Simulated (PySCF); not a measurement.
C$_{3}$H$_{11}$InS: geometry relaxation

The run: geometry relaxation of C$_{3}$H$_{11}$InS (In(H2S)Me3). Method and program: PBE0-D3(BJ)/def2-SVP geometry optimisation, gas phase (PySCF 2.14.0).

It belongs to a series of runs on one base structure; here: donor: NH3 to H2S.

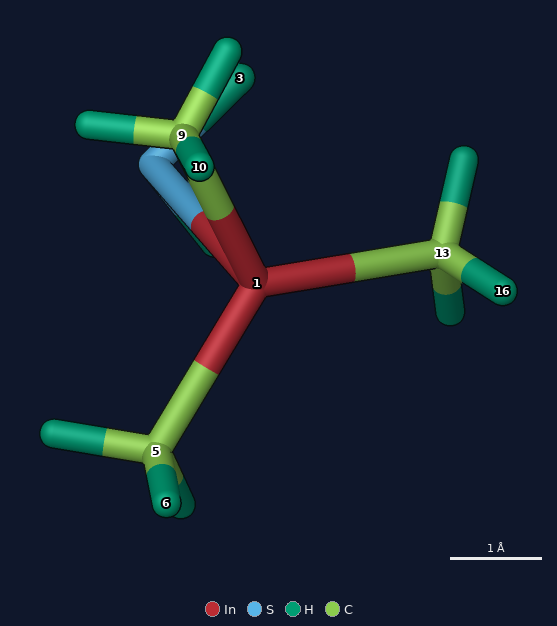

Fig. 1: The structure as given in the input (stick view, seen at a tilt; atoms are numbered from 1 in the order of the input). Sticks mark near contacts. Bond lengths as drawn: C–H 1.02 to 1.19 Å, C–In 2.17 to 2.34 Å, H–S 1.35 to 1.37 Å and In–S 2.85 Å.

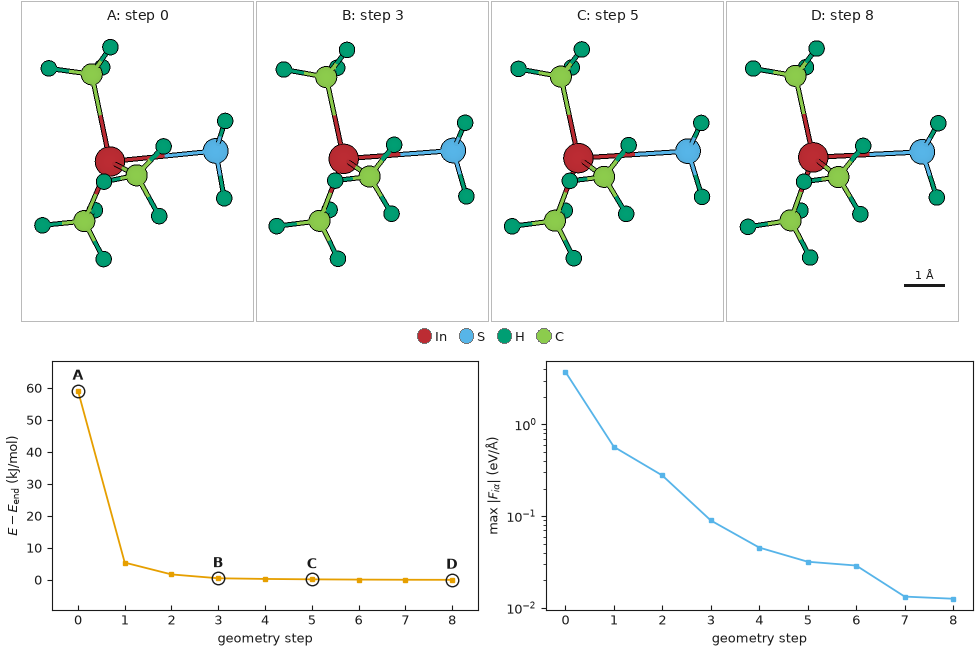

Fig. 2: Frames of the relaxation (ball-and-stick view, seen at a tilt) above the curves, on which the letters mark them (steps are counted from 0).

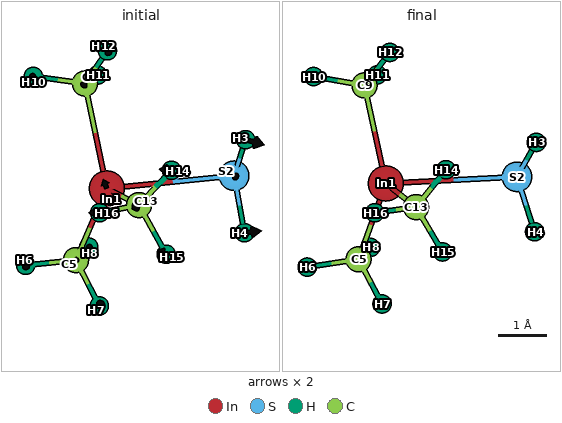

Fig. 3: Before (left) and after (right) the relaxation, at one scale (ball-and-stick view, seen at a tilt). The black arrows give the displacements, magnified 2 times. After 8 geometry steps the energy has fallen by 59.1 kJ/mol. The largest force component goes from 3.7 to 0.013 eV/Å. The largest move after the best rigid fit is that of H3, 0.25 Å. Largest moves by element: H 0.25 Å, C 0.13 Å, In 0.12 Å, S 0.08 Å. Distances before and after: In1–C9 2.340 → 2.180 Å, C13–H15 1.189 → 1.101 Å, In1–S2 2.851 → 2.934 Å, C13–H16 1.024 → 1.102 Å. Among the angles that change: In1–S2–H4 86.5° → 94.7°, C5–In1–C13 126.1° → 119.1°, H14–C13–H16 114.4° → 107.5°. (Atoms are counted from 1 in the order of the input.)

The input that produced these results follows, with the program's output.

Input file
```
{"job": {"xc": "PBE0", "basis": "def2-SVP", "d3": "d3bj", "grid": 1, "maxiter": 30, "shake": 0.03, "kind": "geom"}, "charge": 0, "multiplicity": 1}
In     0.113540     0.013060    -0.403580
S      0.031220     0.092650     2.444880
H     -1.305210    -0.199770     2.368480
H      0.499500    -1.167820     2.412430
C      2.261400     0.091190    -0.669240
H      2.526510     0.292530    -1.687730
H      2.751590    -0.830970    -0.312220
H      2.732450     0.943420    -0.062140
C     -1.034410     2.047620    -0.543470
H     -1.026010     2.361040    -1.608370
H     -0.548590     2.775000     0.029890
H     -2.048800     1.962140    -0.255690
C     -1.150390    -1.830990    -0.432000
H     -2.073870    -1.777700     0.135050
H     -0.493370    -2.691320     0.058980
H     -1.269910    -2.114010    -1.408850
```

The first line tells a small driver script what to run in PySCF; the rest is the geometry in Å.

Run as:
```bash
OMP_NUM_THREADS=1 python <driver script> task.json out
```

Log
```
step   0  E = -708.72448942  max force = 0.072925
step   1  E = -708.74496059  max force = 0.011101
step   2  E = -708.74636673  max force = 0.005406
step   3  E = -708.74682625  max force = 0.001748
step   4  E = -708.74690591  max force = 0.000885
step   5  E = -708.74695392  max force = 0.000621
step   6  E = -708.74698392  max force = 0.000564
step   7  E = -708.74700295  max force = 0.000259
step   8  E = -708.74701230  max force = 0.000244
optimisation converged
```

Trajectory as extended XYZ (Å, eV, eV/Å), 7 of the 9 frames kept, from step=0 to step=8
```
16
Properties=species:S:1:pos:R:3:forces:R:3 step=0 energy=-19285.37566
In    0.1135    0.0131   -0.4036   -1.2508   1.1045  -0.0770
S     0.0312    0.0926    2.4449   -0.2685   0.3681   0.0369
H    -1.3052   -0.1998    2.3685    0.5832  -0.1992   0.0588
H     0.4995   -1.1678    2.4124   -0.2774  -0.2667   0.1192
C     2.2614    0.0912   -0.6692    0.5949   0.7397   1.9271
H     2.5265    0.2925   -1.6877    0.2392  -0.0221  -1.0626
H     2.7516   -0.8310   -0.3122   -0.0218   0.0059  -0.2588
H     2.7325    0.9434   -0.0621   -0.7582  -0.9074  -0.6206
C    -1.0344    2.0476   -0.5435    1.0500  -2.2920  -2.0176
H    -1.0260    2.3610   -1.6084    0.0749  -0.0239   0.2728
H    -0.5486    2.7750    0.0299    1.0292   1.4612   1.1629
H    -2.0488    1.9621   -0.2557   -1.5075  -0.2466   0.5496
C    -1.1504   -1.8310   -0.4320    3.0101  -0.5471   3.7499
H    -2.0739   -1.7777    0.1351   -0.4931   0.1683   0.0215
H    -0.4934   -2.6913    0.0590   -1.2436   1.5319  -0.8446
H    -1.2699   -2.1140   -1.4088   -0.7606  -0.8746  -3.0174
16
Properties=species:S:1:pos:R:3:forces:R:3 step=1 energy=-19285.93271
In    0.0903    0.0654   -0.4085   -0.0554   0.0506  -0.0598
S     0.0229    0.1310    2.4865    0.1468  -0.0071   0.0200
H    -1.2795   -0.2111    2.4343   -0.0667  -0.0514   0.0220
H     0.4338   -1.1558    2.5025   -0.0448  -0.0108   0.0821
C     2.2443    0.1117   -0.6726    0.1361  -0.0289   0.1624
H     2.5117    0.2961   -1.7247   -0.0239  -0.0923  -0.0149
H     2.7289   -0.8172   -0.3355    0.0061  -0.0366  -0.1200
H     2.6748    0.9365   -0.0845   -0.0483   0.0586   0.0139
C    -0.9971    1.9215   -0.5516   -0.0261   0.0529  -0.1417
H    -0.9923    2.2389   -1.6065   -0.0433   0.1443   0.0408
H    -0.4946    2.6911    0.0529   -0.1302   0.0962  -0.0367
H    -2.0443    1.7974   -0.2360    0.0402   0.1045   0.0442
C    -1.1030   -1.7528   -0.4416    0.5708  -0.2674   0.1454
H    -2.0470   -1.6698    0.1125   -0.1543   0.0806  -0.1627
H    -0.5106   -2.5575    0.0232   -0.0575  -0.1017   0.0031
H    -1.2724   -2.0595   -1.4839   -0.2496   0.0086   0.0020
16
Properties=species:S:1:pos:R:3:forces:R:3 step=3 energy=-19285.98348
In    0.0893    0.0883   -0.4192   -0.0899   0.0309  -0.0230
S     0.0486    0.1208    2.5228   -0.0196  -0.0642  -0.0446
H    -1.2570   -0.2275    2.5033    0.0121   0.0285   0.0188
H     0.4418   -1.1700    2.5930    0.0173   0.0126   0.0251
C     2.2530    0.0917   -0.6632    0.0002   0.0015   0.0188
H     2.5123    0.2518   -1.7221   -0.0090   0.0144   0.0122
H     2.7167   -0.8537   -0.3441   -0.0173  -0.0004   0.0180
H     2.6906    0.9175   -0.0814    0.0293  -0.0132  -0.0205
C    -1.0228    1.9608   -0.5792    0.0269   0.0209   0.0133
H    -1.0382    2.3083   -1.6245   -0.0081  -0.0107  -0.0061
H    -0.5521    2.7547    0.0230   -0.0097  -0.0340  -0.0100
H    -2.0663    1.8400   -0.2493    0.0145   0.0011  -0.0034
C    -1.0562   -1.7766   -0.4563    0.0682  -0.0405  -0.0740
H    -2.0255   -1.6630    0.0539    0.0075  -0.0022   0.0172
H    -0.5000   -2.6073    0.0088   -0.0410   0.0275  -0.0004
H    -1.2686   -2.0698   -1.4992    0.0184   0.0274   0.0587
16
Properties=species:S:1:pos:R:3:forces:R:3 step=4 energy=-19285.98565
In    0.0838    0.0950   -0.4231   -0.0143   0.0139   0.0019
S     0.0536    0.1156    2.5225   -0.0010  -0.0254  -0.0396
H    -1.2532   -0.2267    2.5177    0.0020   0.0086   0.0184
H     0.4480   -1.1738    2.6045    0.0043   0.0048   0.0133
C     2.2487    0.0888   -0.6592   -0.0121   0.0066   0.0128
H     2.5088    0.2455   -1.7180    0.0041   0.0077  -0.0034
H     2.7016   -0.8613   -0.3388   -0.0092  -0.0013   0.0146
H     2.6964    0.9107   -0.0799    0.0210  -0.0075  -0.0079
C    -1.0273    1.9632   -0.5838   -0.0033   0.0374  -0.0013
H    -1.0458    2.3118   -1.6288   -0.0020  -0.0142  -0.0010
H    -0.5584    2.7566    0.0185    0.0121  -0.0080   0.0018
H    -2.0697    1.8425   -0.2518   -0.0062  -0.0056  -0.0022
C    -1.0470   -1.7736   -0.4613   -0.0276  -0.0044  -0.0455
H    -2.0182   -1.6601    0.0461    0.0107  -0.0079   0.0194
H    -0.4954   -2.6042    0.0050    0.0031  -0.0051   0.0143
H    -1.2604   -2.0641   -1.5031    0.0183   0.0004   0.0044
16
Properties=species:S:1:pos:R:3:forces:R:3 step=5 energy=-19285.98695
In    0.0772    0.1020   -0.4270    0.0095  -0.0106   0.0190
S     0.0601    0.1110    2.5184    0.0090   0.0053  -0.0301
H    -1.2476   -0.2256    2.5355   -0.0033  -0.0048   0.0165
H     0.4551   -1.1772    2.6116   -0.0041  -0.0029   0.0035
C     2.2435    0.0873   -0.6539   -0.0079   0.0104   0.0066
H     2.5074    0.2402   -1.7123    0.0091  -0.0055  -0.0061
H     2.6840   -0.8675   -0.3301   -0.0001  -0.0023   0.0032
H     2.7024    0.9042   -0.0763    0.0010  -0.0030   0.0014
C    -1.0321    1.9698   -0.5880   -0.0183   0.0217  -0.0038
H    -1.0518    2.3163   -1.6337    0.0031  -0.0081   0.0009
H    -0.5606    2.7614    0.0138    0.0154   0.0080   0.0031
H    -2.0740    1.8501   -0.2548   -0.0077  -0.0036   0.0001
C    -1.0423   -1.7738   -0.4682   -0.0319   0.0043   0.0043
H    -2.0139   -1.6653    0.0397    0.0064  -0.0046   0.0066
H    -0.4891   -2.6023    0.0011    0.0121   0.0103  -0.0011
H    -1.2525   -2.0644   -1.5095    0.0077  -0.0146  -0.0241
16
Properties=species:S:1:pos:R:3:forces:R:3 step=7 energy=-19285.98829
In    0.0636    0.1103   -0.4314   -0.0004  -0.0074   0.0121
S     0.0742    0.1079    2.5064    0.0031   0.0109  -0.0042
H    -1.2335   -0.2217    2.5775   -0.0021  -0.0020   0.0069
H     0.4670   -1.1799    2.6132   -0.0009  -0.0020  -0.0066
C     2.2323    0.0826   -0.6423    0.0054  -0.0044  -0.0027
H     2.5094    0.2258   -1.6990    0.0016  -0.0082   0.0016
H     2.6556   -0.8773   -0.3098    0.0063   0.0011  -0.0036
H     2.7007    0.8940   -0.0646   -0.0128   0.0058   0.0050
C    -1.0396    1.9832   -0.5933    0.0017  -0.0133   0.0047
H    -1.0592    2.3218   -1.6413    0.0009   0.0037  -0.0008
H    -0.5587    2.7731    0.0034   -0.0016   0.0079  -0.0039
H    -2.0814    1.8695   -0.2571    0.0023   0.0040   0.0031
C    -1.0400   -1.7756   -0.4838   -0.0064   0.0074   0.0108
H    -2.0125   -1.6831    0.0251   -0.0040   0.0001  -0.0107
H    -0.4729   -2.5926   -0.0107    0.0108   0.0016  -0.0050
H    -1.2395   -2.0719   -1.5259   -0.0041  -0.0052  -0.0065
16
Properties=species:S:1:pos:R:3:forces:R:3 step=8 energy=-19285.98854
In    0.0585    0.1102   -0.4316   -0.0080  -0.0027   0.0009
S     0.0800    0.1095    2.5022    0.0002   0.0050   0.0042
H    -1.2271   -0.2174    2.5956    0.0001   0.0011   0.0024
H     0.4718   -1.1785    2.6098    0.0009  -0.0001  -0.0065
C     2.2280    0.0804   -0.6374    0.0062  -0.0097   0.0007
H     2.5103    0.2196   -1.6932   -0.0023  -0.0019   0.0023
H     2.6497   -0.8789   -0.3008    0.0045   0.0028  -0.0005
H     2.6936    0.8931   -0.0593   -0.0074   0.0052   0.0006
C    -1.0400    1.9863   -0.5941    0.0103  -0.0126   0.0035
H    -1.0598    2.3217   -1.6432   -0.0028   0.0034  -0.0010
H    -0.5549    2.7768   -0.0012   -0.0045   0.0023  -0.0035
H    -2.0815    1.8771   -0.2557    0.0024   0.0041   0.0029
C    -1.0417   -1.7775   -0.4904    0.0072   0.0011   0.0001
H    -2.0157   -1.6911    0.0165   -0.0036   0.0000  -0.0073
H    -0.4689   -2.5904   -0.0171   -0.0010  -0.0013  -0.0030
H    -1.2366   -2.0751   -1.5334   -0.0023   0.0031   0.0043
```

Key numbers

| quantity | value |
| --- | --- |
| outcome | converged |
| total energy | −708.747012 hartree |
| dipole moment | 2.50 D |
| point group | Cs |
| hardware | 1 CPU thread, shared host |
| wall time | 91 s |
| peak memory | 0.61 GiB |

Hardware used: one thread of Intel Xeon Platinum 8488C. The machine was shared with other jobs.
